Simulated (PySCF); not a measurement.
## C₄H₅NO: a changed input and its effect

System: C₄H₅NO, SMILES Cc1cnoc1.
Method of run A: GIAO PBE0/pcSseg-1 NMR shielding, non-relativistic, gas phase (PySCF 2.14.0).

The geometry comes from this level: GFN2-xTB. Text and figures count atoms from 1; the logs count them from 0 in places.

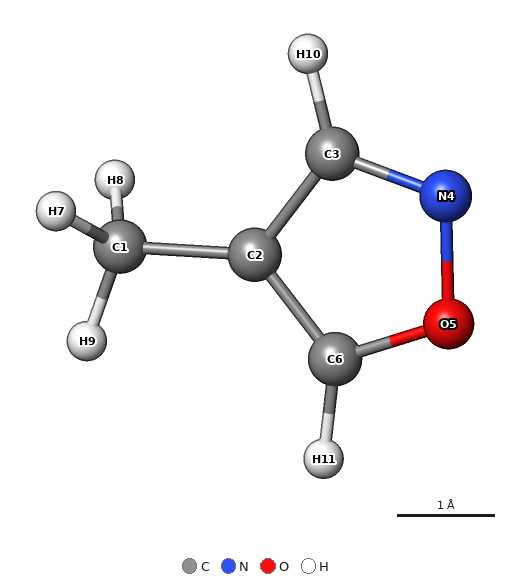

Fig. 1: The input geometry (ball-and-stick view, seen at a tilt; atoms are numbered from 1 in the order of the input).

**The input, run A**
```
{"job": {"kind": "nmr", "xc": "PBE0", "basis": "pcSseg-1"}, "charge": 0, "multiplicity": 1}
C     -1.502862     0.128141    -0.061948
C     -0.026291    -0.020127     0.003771
C      0.964063     0.942618    -0.325291
N      2.162135     0.465740    -0.144775
O      2.025831    -0.800988     0.299773
C      0.723774    -1.094380     0.389597
H     -1.827385     0.951679     0.572490
H     -1.815893     0.346526    -1.082093
H     -1.990751    -0.784969     0.268714
H      0.827720     1.944532    -0.678834
H      0.465085    -2.076101     0.732632
```

The first line tells a small driver script what to run in PySCF; the rest is the geometry in Å.

Command:
```bash
OMP_NUM_THREADS=1 python <driver script> task.json out
```

Hardware: 1 CPU thread, shared host.

**Output (run A)**
```
coarse grid: 9592 points
cycle   1  E = -284.9196570700  dE =  1.111e+00  |g| = 3.803e-01  |ddm| = 3.174e+00
cycle   2  E = -284.9168913838  dE =  2.766e-03  |g| = 4.167e-01  |ddm| = 6.535e-01
cycle   3  E = -284.9491456357  dE = -3.225e-02  |g| = 1.039e-01  |ddm| = 3.135e-01
cycle   4  E = -284.9507493500  dE = -1.604e-03  |g| = 3.756e-02  |ddm| = 7.735e-02
cycle   5  E = -284.9510381038  dE = -2.888e-04  |g| = 1.207e-02  |ddm| = 3.968e-02
cycle   6  E = -284.9510706351  dE = -3.253e-05  |g| = 3.597e-03  |ddm| = 1.262e-02
cycle   7  E = -284.9510734879  dE = -2.853e-06  |g| = 6.797e-04  |ddm| = 2.929e-03
final grid: 93896 points
cycle   8  E = -284.9951056637  dE = -1.738e-05  |g| = 1.096e-02  |ddm| = 2.592e-02
cycle   9  E = -284.9950628846  dE =  4.278e-05  |g| = 1.891e-02  |ddm| = 1.938e-02
cycle  10  E = -284.9951272950  dE = -6.441e-05  |g| = 2.242e-03  |ddm| = 1.312e-02
cycle  11  E = -284.9951284409  dE = -1.146e-06  |g| = 3.314e-04  |ddm| = 1.978e-03
cycle  12  E = -284.9951284615  dE = -2.061e-08  |g| = 1.490e-04  |ddm| = 3.629e-04
cycle  13  E = -284.9951284662  dE = -4.657e-09  |g| = 5.106e-05  |ddm| = 1.621e-04
cycle  14  E = -284.9951284668  dE = -5.888e-10  |g| = 1.569e-05  |ddm| = 5.655e-05
converged SCF energy = -284.9951284668

GIAO shielding tensors (ppm)
atom      isotropic    diamagn.    paramagn.     s11        s22        s33       span
  0 C      177.593     244.476     -66.882    166.476    177.340    188.964     22.488
  1 C       64.800     260.507    -195.708    -11.110     56.535    148.974    160.083
  2 C       32.110     249.181    -217.071    -76.620     46.816    126.135    202.756
  3 N     -159.045     319.731    -478.777   -404.369   -141.331     68.565    472.934
  4 O      -68.467     396.949    -465.416   -190.360   -169.013    153.972    344.333
  5 C       25.221     252.869    -227.648    -60.958     30.457    106.163    167.120
  6 H       29.440      28.180       1.259     24.808     27.400     36.111     11.303
  7 H       29.435      28.152       1.283     24.840     27.339     36.128     11.288
  8 H       29.440      28.757       0.683     24.291     28.564     35.463     11.172
  9 H       23.506      30.626      -7.120     21.514     22.343     26.662      5.148
 10 H       23.350      31.283      -7.933     21.836     22.378     25.836      4.000
```

The input of run B differs as follows (lines with − go, lines with + come):
```diff
-"xc": "PBE0"
+"xc": "BP86"
+"pop": true
+"scf": {"aux": "def2-qzvpp-jkfit"}
```

Predict how the results change.

The total energies belong to different models, so their difference says nothing on which is more stable or more accurate. The HOMO goes from −7.49 to −6.47 eV. The LUMO goes from −0.28 to −1.35 eV. The dipole moment goes from 3.43 to 3.32 D. Of all shieldings, the largest change is that of N4, by +6.4 ppm. The functional changes from PBE0 to BP86. The SCF takes 11 iterations against 14.

**Output (run B)**
```
final grid: 93896 points
cycle   1  E = -285.2758638751  dE =  9.194e-01  |g| = 4.974e-01  |ddm| = 3.228e+00
cycle   2  E = -285.2154763410  dE =  6.039e-02  |g| = 7.343e-01  |ddm| = 1.024e+00
cycle   3  E = -285.3258306741  dE = -1.104e-01  |g| = 1.866e-01  |ddm| = 6.244e-01
cycle   4  E = -285.3314110306  dE = -5.580e-03  |g| = 6.838e-02  |ddm| = 1.788e-01
cycle   5  E = -285.3322621190  dE = -8.511e-04  |g| = 2.792e-02  |ddm| = 7.416e-02
cycle   6  E = -285.3324536037  dE = -1.915e-04  |g| = 5.245e-03  |ddm| = 2.700e-02
cycle   7  E = -285.3324584851  dE = -4.881e-06  |g| = 2.616e-03  |ddm| = 5.525e-03
cycle   8  E = -285.3324599590  dE = -1.474e-06  |g| = 8.448e-04  |ddm| = 2.455e-03
cycle   9  E = -285.3324600715  dE = -1.125e-07  |g| = 2.778e-04  |ddm| = 9.359e-04
cycle  10  E = -285.3324601490  dE = -7.747e-08  |g| = 6.786e-05  |ddm| = 2.998e-04
cycle  11  E = -285.3324601500  dE = -9.762e-10  |g| = 2.076e-05  |ddm| = 7.334e-05
converged SCF energy = -285.3324601500

GIAO shielding tensors (ppm)
atom      isotropic    diamagn.    paramagn.     s11        s22        s33       span
  0 C      172.592     245.812     -73.221    160.524    172.430    184.821     24.296
  1 C       60.617     259.833    -199.216    -10.857     50.471    142.237    153.094
  2 C       32.211     249.097    -216.886    -69.816     46.736    119.713    189.529
  3 N     -152.631     321.353    -473.984   -380.370   -135.871     58.347    438.717
  4 O      -71.424     397.427    -468.851   -191.040   -163.202    139.969    331.009
  5 C       24.722     253.179    -228.457    -57.582     32.094     99.654    157.236
  6 H       29.419      28.411       1.009     24.972     27.531     35.755     10.783
  7 H       29.415      28.381       1.035     25.004     27.469     35.774     10.770
  8 H       29.437      29.001       0.436     24.463     28.730     35.119     10.656
  9 H       23.727      31.011      -7.284     21.610     22.705     26.867      5.257
 10 H       23.492      31.637      -8.145     22.249     22.321     25.906      3.658
```

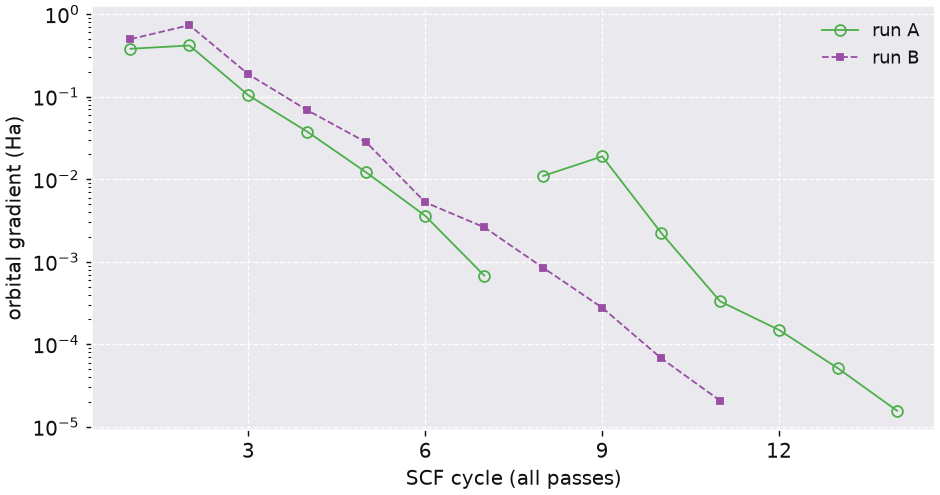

Fig. 2: Convergence of the two runs: orbital gradient against the SCF cycle. A break in a curve parts two SCF passes (coarse and final grid). Run A takes 14 cycles in all, and run B takes 11.

**The two runs side by side**

| quantity | run A | run B |
| --- | --- | --- |
| outcome | converged | converged |
| total energy (hartree) | −284.995128 | −285.332460 |
| HOMO (eV) | −7.49 | −6.47 |
| LUMO (eV) | −0.28 | −1.35 |
| dipole moment (D) | 3.43 | 3.32 |
| shielding of C1 (ppm) | 177.6 | 172.6 |
| shielding of C2 (ppm) | 64.8 | 60.6 |
| shielding of N4 (ppm) | −159.0 | −152.6 |
| shielding of O5 (ppm) | −68.5 | −71.4 |
| shielding of C6 (ppm) | 25.2 | 24.7 |
| shielding of H10 (ppm) | 23.5 | 23.7 |
| shielding of H11 (ppm) | 23.3 | 23.5 |
| SCF iterations | 14 | 11 |
| basis functions | 127 | 127 |
| wall time (shared host) | 9.6 s | 12 s |

Hardware used for the timed runs behind this: one thread of Arm Neoverse V1. The machines were shared with other jobs.
